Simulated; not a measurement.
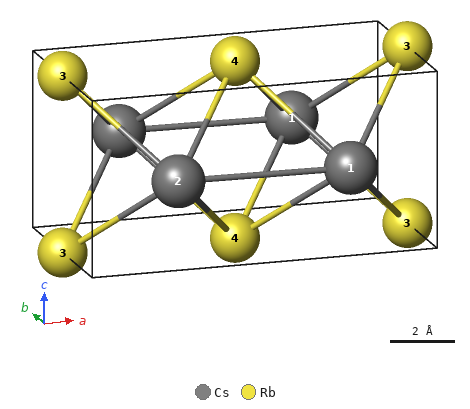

The structure as given in the input (ball-and-stick view of the cell of the calculation, seen slightly off an axis; atoms are numbered from 1 in the order of the input).

## CsRb: geometry relaxation (part 1 of 3)

System: CsRb (Pmma, 4 atoms in the cell).
Method: DFT PBE, scalar-relativistic, plane waves, PAW, no spin polarisation.

The structure was made by a generator, so it may or may not be a known phase. Figures and captions count atoms from 1; the log counts them from 0 in places.

## Input file
```yaml
crystal:
  lattice:
    - [11.4683066492, 0.0, 0.0]
    - [0.0, 6.1935397883, 0.0]
    - [0.0, 0.0, 5.8174027776]
  atoms:
    - { symbol: Cs, position: [0.75, 0.0, 0.4961570033] }
    - { symbol: Cs, position: [0.25, 0.0, 0.5038429967] }
    - { symbol: Rb, position: [0.0, 0.5, 0.0] }
    - { symbol: Rb, position: [0.5, 0.5, 0.0] }
basis:
  ecutwfc: 420
kpoints:
  mp_grid: { grid: [4, 8, 8] }
hamiltonian:
  xc: pbe
scf:
  occupations: { method: fermi_dirac, width: 0.15 }
output:
  forces: true
  stress: true
  eigenvalues: true
relax:
  adjacent_minimum: "off"
  f_tol: 0.001
  max_steps: 60
  cell: { stress_tol: 0.01 }
```

Hardware: 1 thread of Intel Xeon (Granite Rapids), 176 GiB of memory available, shared host.

Launch command:
```bash
dft run input.yaml --threads 1 --pin off --max-ram 3072MiB --backend cpu --events-out ev --progress --plain --runs-dir out
```

## What the program printed
```
band count auto-derived: 24 (N_el = 36.0; filled up to band 18; 22 by the electrons, moments and atoms)
Engine: dft, x86_64-unknown-linux-gnu
Pseudopotentials: kind: paw
Pseudopotential: Cs, paw, valence charge 9, recommended cutoff 420 eV (normal), Cs.paw
Pseudopotential: Rb, paw, valence charge 9, recommended cutoff 420 eV (normal), Rb.paw
Functional definition: PBE
  parameter kappa = 0.804
  parameter beta = 0.06672455060314922
  exchange = pbe_x(kappa = kappa, mu = beta*pi^2/3)
  correlation = pbe_c(beta = beta)
Crystal: 4 atoms, lattice volume = 413.207 Å³
Basis set: ecut = 420 eV, 8085 PW (Γ), exchange–correlation on 160×90×80 points (8 copies of the dense FFT grid, shifted against one another)
Bands: 24, of which v1, the nominal top of the filled ones, is band 18 counted from 1 (17 counted from 0)
Symmetry: 8 space group operations
Space group: Pmma (ITA 51), of the structure as read, at distance tolerance 7.4e-5 Å
k-points: 75 of 256
Non-local potential: Cs, projectors of the file, l = 0: 3, l = 1: 2, l = 2: 2, l = 3: 2
Non-local potential: Rb, projectors of the file, l = 0: 3, l = 1: 2, l = 2: 2
PAW form: soft (Blöchl's): semilocal exchange-correlation on the pseudo side does not see the compensation charge
PAW one-centre angular grid: Cs, 194 points (default); XC on 64 Gauss nodes
PAW one-centre angular grid: Rb, 110 points (default); XC on 64 Gauss nodes
Initial density: superposition of atomic densities (neutral atoms: chi_scale 0, normalization atom), corrected by the library's trained network
Initial wavefunctions: pseudopotential atomic-orbital guess
Functional: x = pbe(κ = 0.804, μ = 0.2195149727645171), c = pbe(β = 0.06672455060314922)
SCF iter   1: F=—  HF=-17876.388073 eV  |F-HF|=—  |Δ(HF+E_count)|=         —  Δρ=5.41e-4  dr2=4.31e-3  ethr=1.77e-3  ⟨swp⟩=11.0  Hψ=22928  notcnv=0  defer=1
automatic band count: the SCF goes on with 30 bands, as 24 were too few: the levels above may hold too much charge
preconditioner: auto → Kerker (q_TF=auto, 1.817 Å⁻¹)  [metal: Δε(μ)=0.024 eV  Ē_g=2.388 eV  σ=0.150 eV  W_gap=0.04  n_scr=38 (ndim 8)  ℏωp=3.7 eV  f_vac=0.000  D(μ)=4.07/eV (n_scr^D=16)]
SCF iter   2: F=—  HF=-17876.388820 eV  |F-HF|=—  |Δ(HF+E_count)|=   7.47e-4  Δρ=3.82e-4  dr2=2.84e-3  ethr=1.20e-5  ⟨swp⟩=2.2  Hψ=4002  notcnv=0
SCF iter   3: F=—  HF=-17876.388773 eV  |F-HF|=—  |Δ(HF+E_count)|=   4.71e-5  Δρ=1.91e-4  dr2=7.95e-4  ethr=7.89e-6  ⟨swp⟩=1.6  Hψ=2313  notcnv=0
SCF iter   4: F=—  HF=-17876.388549 eV  |F-HF|=—  |Δ(HF+E_count)|=   2.24e-4  Δρ=1.08e-4  dr2=6.75e-5  ethr=2.21e-6  ⟨swp⟩=2.0  Hψ=2576  notcnv=0
SCF iter   5: F=—  HF=-17876.388503 eV  |F-HF|=—  |Δ(HF+E_count)|=   4.55e-5  Δρ=2.11e-5  dr2=4.10e-6  ethr=1.88e-7  ⟨swp⟩=2.7  Hψ=3975  notcnv=0
SCF iter   6: F=—  HF=-17876.388506 eV  |F-HF|=—  |Δ(HF+E_count)|=   2.37e-6  Δρ=6.22e-6  dr2=4.17e-7  ethr=1.14e-8  ⟨swp⟩=2.9  Hψ=3970  notcnv=0
SCF iter   7: F=-17876.388506 eV  HF=-17876.388506 eV  |F-HF|=1.55e-8  |Δ(HF+E_count)|=   3.68e-7  Δρ=2.09e-6  dr2=3.08e-8  ethr=2.78e-10  ⟨swp⟩=10.9  Hψ=11574  notcnv=0
SCF 1 converged in 7 iterations: F = -17876.388506 eV  dr2 = 3.08e-8
  greatest PAW one-centre occupation: 0.975 electrons in one spin orbital (limit 2), on the Rb atom at site 3 (counted from 0), in its partial waves of l = 0
relax step   1: F+E_penalty+E_count = -17876.38850620 eV  Δ(F+E_penalty+E_count) = +0.000e0 eV  max|allowed force component| = 5.339e-3 eV/Å  Δτ_max = 0.0000 Å  P = +0.010 GPa  Ω = 413.207 Å³  (7 SCF iters, dr2 threshold 1.00e-7 eV, accepted)
Crystal: 4 atoms, lattice volume = 413.371 Å³
Bands: 30, of which v1, the nominal top of the filled ones, is band 18 counted from 1 (17 counted from 0)
Initial density: handed on by an earlier stage of this run
Initial wavefunctions: those handed on with the density
iter 1 solved again at ethr=7.36e-9 eV; its pass at ethr=3.10e-3 eV (dr2=2.65e-6 eV) is discarded
SCF iter   1: F=—  HF=-17876.388546 eV  |F-HF|=—  |Δ(HF+E_count)|=         —  Δρ=3.89e-6  dr2=1.51e-7  ethr=7.36e-9  ⟨swp⟩=3.5  Hψ=13514  notcnv=0
preconditioner: auto → Kerker (q_TF=auto, 1.816 Å⁻¹)  [metal: Δε(μ)=0.025 eV  Ē_g=2.385 eV  σ=0.150 eV  W_gap=0.04  n_scr=38 (ndim 8)  ℏωp=3.7 eV  f_vac=0.000  D(μ)=4.08/eV (n_scr^D=16)]
SCF iter   2: F=—  HF=-17876.388556 eV  |F-HF|=—  |Δ(HF+E_count)|=   1.01e-5  Δρ=2.47e-6  dr2=7.88e-8  ethr=4.18e-10  ⟨swp⟩=1.3  Hψ=2471  notcnv=0
SCF iter   3: F=—  HF=-17876.388556 eV  |F-HF|=—  |Δ(HF+E_count)|=   4.06e-8  Δρ=7.46e-7  dr2=8.05e-9  ethr=2.19e-10  ⟨swp⟩=2.0  Hψ=2899  notcnv=0
SCF iter   4: F=-17876.388556 eV  HF=-17876.388556 eV  |F-HF|=1.49e-10  |Δ(HF+E_count)|=   1.93e-9  Δρ=2.00e-7  dr2=4.30e-10  ethr=4.95e-12  ⟨swp⟩=4.4  Hψ=9723  notcnv=0
SCF 2 converged in 4 iterations: F = -17876.388556 eV  dr2 = 4.30e-10
relax step   2: F+E_penalty+E_count = -17876.38855591 eV  Δ(F+E_penalty+E_count) = -4.971e-5 eV  max|allowed force component| = 4.803e-3 eV/Å  Δτ_max = 0.0022 Å  P = +0.009 GPa  Ω = 413.371 Å³  energy of the carried Pulay correction = -1.154e-7 eV  (4 SCF iters, dr2 threshold 1.78e-9 eV, accepted)
Crystal: 4 atoms, lattice volume = 415.701 Å³
Basis set: ecut = 420 eV, 8137 PW (Γ), exchange–correlation on 160×90×80 points (8 copies of the dense FFT grid, shifted against one another)
iter 1 solved again at ethr=1.88e-6 eV; its pass at ethr=3.10e-3 eV (dr2=6.77e-4 eV) is discarded
SCF iter   1: F=—  HF=-17876.388963 eV  |F-HF|=—  |Δ(HF+E_count)|=         —  Δρ=4.57e-5  dr2=2.26e-5  ethr=1.88e-6  ⟨swp⟩=3.0  Hψ=14299  notcnv=0
preconditioner: auto → Kerker (q_TF=auto, 1.815 Å⁻¹)  [metal: Δε(μ)=0.031 eV  Ē_g=2.381 eV  σ=0.150 eV  W_gap=0.05  n_scr=38 (ndim 8)  ℏωp=3.6 eV  f_vac=0.000  D(μ)=4.09/eV (n_scr^D=16)]
SCF iter   2: F=—  HF=-17876.388980 eV  |F-HF|=—  |Δ(HF+E_count)|=   1.63e-5  Δρ=2.86e-5  dr2=1.14e-5  ethr=6.29e-8  ⟨swp⟩=1.8  Hψ=2891  notcnv=0
SCF iter   3: F=—  HF=-17876.388990 eV  |F-HF|=—  |Δ(HF+E_count)|=   1.02e-5  Δρ=9.75e-6  dr2=1.21e-6  ethr=3.17e-8  ⟨swp⟩=2.0  Hψ=2894  notcnv=0
SCF iter   4: F=—  HF=-17876.388928 eV  |F-HF|=—  |Δ(HF+E_count)|=   6.18e-5  Δρ=2.41e-6  dr2=6.68e-8  ethr=3.36e-9  ⟨swp⟩=2.0  Hψ=2906  notcnv=0
SCF iter   5: F=—  HF=-17876.388928 eV  |F-HF|=—  |Δ(HF+E_count)|=   1.26e-8  Δρ=9.33e-7  dr2=1.25e-8  ethr=1.86e-10  ⟨swp⟩=2.2  Hψ=3357  notcnv=0
SCF iter   6: F=-17876.388928 eV  HF=-17876.388928 eV  |F-HF|=5.53e-10  |Δ(HF+E_count)|=   4.17e-9  Δρ=3.09e-7  dr2=9.37e-10  ethr=4.01e-12  ⟨swp⟩=6.9  Hψ=10979  notcnv=0
SCF 3 converged in 6 iterations: F = -17876.388928 eV  dr2 = 9.37e-10
relax step   3: F+E_penalty+E_count = -17876.38892810 eV  Δ(F+E_penalty+E_count) = -3.722e-4 eV  max|allowed force component| = 2.260e-3 eV/Å  Δτ_max = 0.0296 Å  P = -0.003 GPa  Ω = 415.701 Å³  energy of the carried Pulay correction = -1.751e-6 eV  (6 SCF iters, dr2 threshold 1.44e-9 eV, accepted)
Crystal: 4 atoms, lattice volume = 415.983 Å³
Basis set: ecut = 420 eV, 8145 PW (Γ), exchange–correlation on 160×90×80 points (8 copies of the dense FFT grid, shifted against one another)
iter 1 solved again at ethr=1.32e-7 eV; its pass at ethr=3.10e-3 eV (dr2=4.75e-5 eV) is discarded
SCF iter   1: F=—  HF=-17876.389024 eV  |F-HF|=—  |Δ(HF+E_count)|=         —  Δρ=4.94e-6  dr2=2.34e-7  ethr=1.32e-7  ⟨swp⟩=3.0  Hψ=12789  notcnv=0
preconditioner: auto → Kerker (q_TF=auto, 1.815 Å⁻¹)  [metal: Δε(μ)=0.032 eV  Ē_g=2.381 eV  σ=0.150 eV  W_gap=0.05  n_scr=38 (ndim 8)  ℏωp=3.6 eV  f_vac=0.000  D(μ)=4.09/eV (n_scr^D=16)]
SCF iter   2: F=—  HF=-17876.388979 eV  |F-HF|=—  |Δ(HF+E_count)|=   4.48e-5  Δρ=3.43e-6  dr2=1.42e-7  ethr=6.50e-10  ⟨swp⟩=2.2  Hψ=3454  notcnv=0
SCF iter   3: F=—  HF=-17876.388979 eV  |F-HF|=—  |Δ(HF+E_count)|=   1.32e-7  Δρ=1.57e-6  dr2=1.52e-8  ethr=3.94e-10  ⟨swp⟩=2.9  Hψ=4236  notcnv=0
SCF iter   4: F=—  HF=-17876.388979 eV  |F-HF|=—  |Δ(HF+E_count)|=   1.03e-8  Δρ=3.90e-7  dr2=2.53e-9  ethr=4.22e-11  ⟨swp⟩=1.9  Hψ=2426  notcnv=0
SCF iter   5: F=-17876.388979 eV  HF=-17876.388979 eV  |F-HF|=1.06e-10  |Δ(HF+E_count)|=  4.87e-10  Δρ=2.62e-7  dr2=2.85e-10  ethr=1.31e-12  ⟨swp⟩=4.8  Hψ=9136  notcnv=0
SCF 4 converged in 5 iterations: F = -17876.388979 eV  dr2 = 2.85e-10
relax step   4: F+E_penalty+E_count = -17876.38897947 eV  Δ(F+E_penalty+E_count) = -5.137e-5 eV  max|allowed force component| = 2.468e-3 eV/Å  Δτ_max = 0.0009 Å  P = -0.005 GPa  Ω = 415.983 Å³  energy of the carried Pulay correction = -1.948e-6 eV  (5 SCF iters, dr2 threshold 4.73e-10 eV, accepted)
Crystal: 4 atoms, lattice volume = 417.790 Å³
iter 1 solved again at ethr=1.14e-7 eV; its pass at ethr=3.10e-3 eV (dr2=4.11e-5 eV) is discarded
SCF iter   1: F=—  HF=-17876.389407 eV  |F-HF|=—  |Δ(HF+E_count)|=         —  Δρ=4.94e-5  dr2=2.32e-5  ethr=1.14e-7  ⟨swp⟩=4.1  Hψ=16827  notcnv=0
preconditioner: auto → Kerker (q_TF=auto, 1.813 Å⁻¹)  [metal: Δε(μ)=0.009 eV  Ē_g=2.375 eV  σ=0.150 eV  W_gap=0.02  n_scr=38 (ndim 8)  ℏωp=3.6 eV  f_vac=0.000  D(μ)=4.09/eV (n_scr^D=16)]
SCF iter   2: F=—  HF=-17876.389442 eV  |F-HF|=—  |Δ(HF+E_count)|=   3.45e-5  Δρ=3.44e-5  dr2=1.43e-5  ethr=6.45e-8  ⟨swp⟩=1.0  Hψ=2250  notcnv=0
SCF iter   3: F=—  HF=-17876.389462 eV  |F-HF|=—  |Δ(HF+E_count)|=   2.05e-5  Δρ=1.31e-5  dr2=3.10e-6  ethr=3.98e-8  ⟨swp⟩=2.2  Hψ=2651  notcnv=0
SCF iter   4: F=—  HF=-17876.389401 eV  |F-HF|=—  |Δ(HF+E_count)|=   6.16e-5  Δρ=2.68e-6  dr2=8.59e-8  ethr=8.61e-9  ⟨swp⟩=2.5  Hψ=3371  notcnv=0
SCF iter   5: F=—  HF=-17876.389401 eV  |F-HF|=—  |Δ(HF+E_count)|=   5.58e-8  Δρ=8.52e-7  dr2=6.11e-9  ethr=2.38e-10  ⟨swp⟩=2.1  Hψ=3290  notcnv=0
SCF iter   6: F=-17876.389401 eV  HF=-17876.389401 eV  |F-HF|=2.66e-10  |Δ(HF+E_count)|=   9.58e-9  Δρ=1.53e-7  dr2=1.81e-10  ethr=1.59e-12  ⟨swp⟩=7.2  Hψ=11273  notcnv=0
SCF 5 converged in 6 iterations: F = -17876.389401 eV  dr2 = 1.81e-10
relax step   5: F+E_penalty+E_count = -17876.38940089 eV  Δ(F+E_penalty+E_count) = -4.214e-4 eV  max|allowed force component| = 1.503e-3 eV/Å  Δτ_max = 0.0041 Å  P = -0.015 GPa  Ω = 417.790 Å³  energy of the carried Pulay correction = -3.210e-6 eV  (6 SCF iters, dr2 threshold 5.73e-10 eV, accepted)
Crystal: 4 atoms, lattice volume = 417.864 Å³
Basis set: ecut = 420 eV, 8133 PW (Γ), exchange–correlation on 160×90×80 points (8 copies of the dense FFT grid, shifted against one another)
iter 1 solved again at ethr=4.91e-8 eV; its pass at ethr=3.10e-3 eV (dr2=1.77e-5 eV) is discarded
SCF iter   1: F=—  HF=-17876.389635 eV  |F-HF|=—  |Δ(HF+E_count)|=         —  Δρ=3.38e-5  dr2=1.09e-5  ethr=4.91e-8  ⟨swp⟩=4.1  Hψ=16888  notcnv=0
preconditioner: auto → Kerker (q_TF=auto, 1.813 Å⁻¹)  [metal: Δε(μ)=0.023 eV  Ē_g=2.376 eV  σ=0.150 eV  W_gap=0.04  n_scr=38 (ndim 8)  ℏωp=3.6 eV  f_vac=0.000  D(μ)=4.09/eV (n_scr^D=16)]
SCF iter   2: F=—  HF=-17876.389651 eV  |F-HF|=—  |Δ(HF+E_count)|=   1.54e-5  Δρ=2.35e-5  dr2=6.72e-6  ethr=3.03e-8  ⟨swp⟩=1.0  Hψ=2250  notcnv=0
SCF iter   3: F=—  HF=-17876.389661 eV  |F-HF|=—  |Δ(HF+E_count)|=   1.02e-5  Δρ=6.94e-6  dr2=6.39e-7  ethr=1.87e-8  ⟨swp⟩=2.2  Hψ=3169  notcnv=0
SCF iter   4: F=—  HF=-17876.389602 eV  |F-HF|=—  |Δ(HF+E_count)|=   5.90e-5  Δρ=1.86e-6  dr2=4.55e-8  ethr=1.77e-9  ⟨swp⟩=2.0  Hψ=2498  notcnv=0
SCF iter   5: F=—  HF=-17876.389602 eV  |F-HF|=—  |Δ(HF+E_count)|=   2.62e-8  Δρ=5.30e-7  dr2=2.24e-9  ethr=1.26e-10  ⟨swp⟩=2.2  Hψ=2961  notcnv=0
SCF iter   6: F=-17876.389602 eV  HF=-17876.389602 eV  |F-HF|=1.82e-10  |Δ(HF+E_count)|=   4.00e-9  Δρ=1.36e-7  dr2=1.49e-10  ethr=3.74e-12  ⟨swp⟩=8.7  Hψ=9868  notcnv=0
the search or the solves at the SCF's close seem to have found levels that the self-consistency loop had missed (the run counts 1). By its estimate they hold 1.09e-11 electrons. The energies and the density leave them out; if the run goes on with those levels, later outputs use occupations computed again with them
SCF 6 converged in 6 iterations: F = -17876.389602 eV  dr2 = 1.49e-10
  greatest PAW one-centre occupation: 0.975 electrons in one spin orbital (limit 2), on the Rb atom at site 2 (counted from 0), in its partial waves of l = 0
relax step   6: F+E_penalty+E_count = -17876.38960194 eV  Δ(F+E_penalty+E_count) = -2.010e-4 eV  max|allowed force component| = 2.802e-4 eV/Å  Δτ_max = 0.0074 Å  P = -0.016 GPa  Ω = 417.864 Å³  energy of the carried Pulay correction = -3.261e-6 eV  (6 SCF iters, dr2 threshold 1.34e-9 eV, accepted)
Crystal: 4 atoms, lattice volume = 416.878 Å³
Basis set: ecut = 420 eV, 8127 PW (Γ), exchange–correlation on 160×90×80 points (8 copies of the dense FFT grid, shifted against one another)
iter 1 solved again at ethr=4.62e-8 eV; its pass at ethr=3.10e-3 eV (dr2=1.66e-5 eV) is discarded
SCF iter   1: F=—  HF=-17876.389800 eV  |F-HF|=—  |Δ(HF+E_count)|=         —  Δρ=3.38e-5  dr2=1.07e-5  ethr=4.62e-8  ⟨swp⟩=4.0  Hψ=16762  notcnv=0
preconditioner: auto → Kerker (q_TF=auto, 1.814 Å⁻¹)  [metal: Δε(μ)=0.056 eV  Ē_g=2.378 eV  σ=0.150 eV  W_gap=0.09  n_scr=38 (ndim 8)  ℏωp=3.6 eV  f_vac=0.000  D(μ)=4.08/eV (n_scr^D=16)]
SCF iter   2: F=—  HF=-17876.389809 eV  |F-HF|=—  |Δ(HF+E_count)|=   8.20e-6  Δρ=2.34e-5  dr2=6.61e-6  ethr=2.98e-8  ⟨swp⟩=1.0  Hψ=2251  notcnv=0
SCF iter   3: F=—  HF=-17876.389818 eV  |F-HF|=—  |Δ(HF+E_count)|=   9.54e-6  Δρ=7.03e-6  dr2=6.17e-7  ethr=1.83e-8  ⟨swp⟩=2.2  Hψ=3205  notcnv=0
SCF iter   4: F=—  HF=-17876.389759 eV  |F-HF|=—  |Δ(HF+E_count)|=   5.89e-5  Δρ=1.88e-6  dr2=4.34e-8  ethr=1.71e-9  ⟨swp⟩=2.1  Hψ=2655  notcnv=0
SCF iter   5: F=—  HF=-17876.389759 eV  |F-HF|=—  |Δ(HF+E_count)|=   2.40e-8  Δρ=5.39e-7  dr2=2.35e-9  ethr=1.21e-10  ⟨swp⟩=2.3  Hψ=3053  notcnv=0
SCF iter   6: F=-17876.389759 eV  HF=-17876.389759 eV  |F-HF|=2.00e-10  |Δ(HF+E_count)|=   3.67e-9  Δρ=1.44e-7  dr2=1.61e-10  ethr=3.34e-12  ⟨swp⟩=8.7  Hψ=9777  notcnv=0
the search or the solves at the SCF's close seem to have found levels that the self-consistency loop had missed (the run counts 1). By its estimate they hold 2.04e-11 electrons. The energies and the density leave them out; if the run goes on with those levels, later outputs use occupations computed again with them
SCF 7 converged in 6 iterations: F = -17876.389759 eV  dr2 = 1.61e-10
relax step   7: F+E_penalty+E_count = -17876.38975941 eV  Δ(F+E_penalty+E_count) = -1.575e-4 eV  max|allowed force component| = 1.753e-3 eV/Å  Δτ_max = 0.0059 Å  P = -0.011 GPa  Ω = 416.878 Å³  energy of the carried Pulay correction = -2.574e-6 eV  (6 SCF iters, dr2 threshold 1.20e-9 eV, accepted)
Crystal: 4 atoms, lattice volume = 415.676 Å³
Basis set: ecut = 420 eV, 8103 PW (Γ), exchange–correlation on 160×90×80 points (8 copies of the dense FFT grid, shifted against one another)
iter 1 solved again at ethr=7.31e-7 eV; its pass at ethr=3.10e-3 eV (dr2=2.63e-4 eV) is discarded
```

Time and hardware: the PBE cell relaxation behind this (4 atoms in its input) needed 6.3 min of wall time on one thread of Intel Xeon 6975P-C (Granite Rapids). The machine was shared with other jobs. The program was a development build.
